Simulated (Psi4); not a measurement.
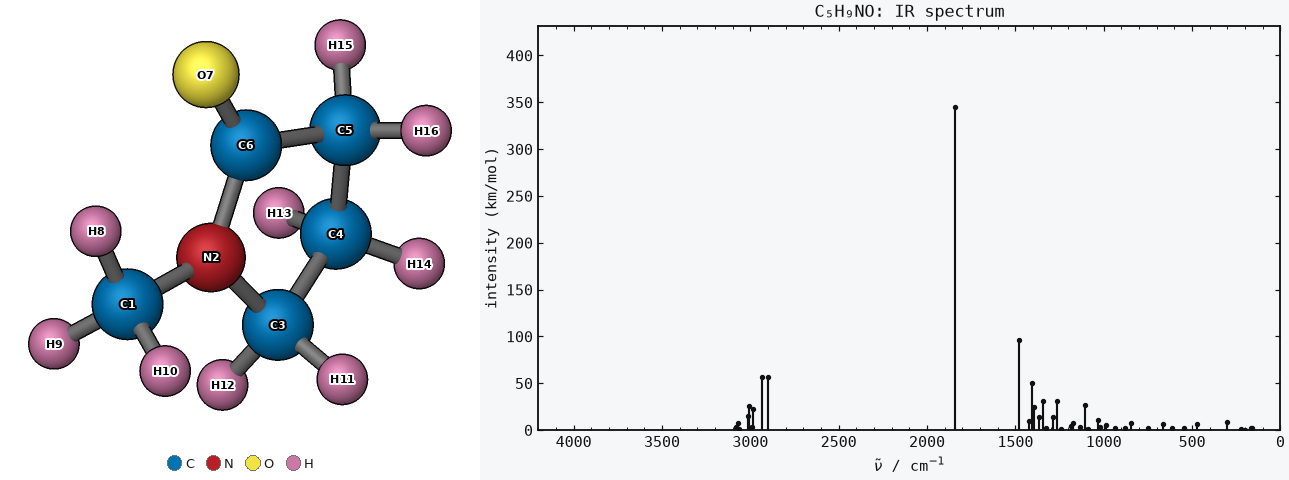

Infrared spectrum of C₅H₉NO, SMILES CN1CCCC1=O. Unscaled harmonic wavenumbers and double-harmonic intensities, SVWN-RPA/def2-SVP, Psi4, at a geometry relaxed at this level, isolated molecule. Modes within 2 cm⁻¹ of each other count as one line, with their intensities summed.

### Which lines are the most intense?

1839.6 cm⁻¹ (345.2 km/mol), 1478.9 cm⁻¹ (95.7 km/mol) and 2900.6 cm⁻¹ (56.9 km/mol).

### Which is the highest mode?

3079.4 cm⁻¹ (3.2 km/mol), a very weak line.

Caveats: double-zeta basis; one conformer of a flexible molecule.

Cost: the Psi4 run behind this (16 atoms in its input) took 17 min of wall time on one thread of Intel Xeon Platinum 8259CL (Skylake/Cascade Lake). The host was shared with other jobs, which can slow a run.
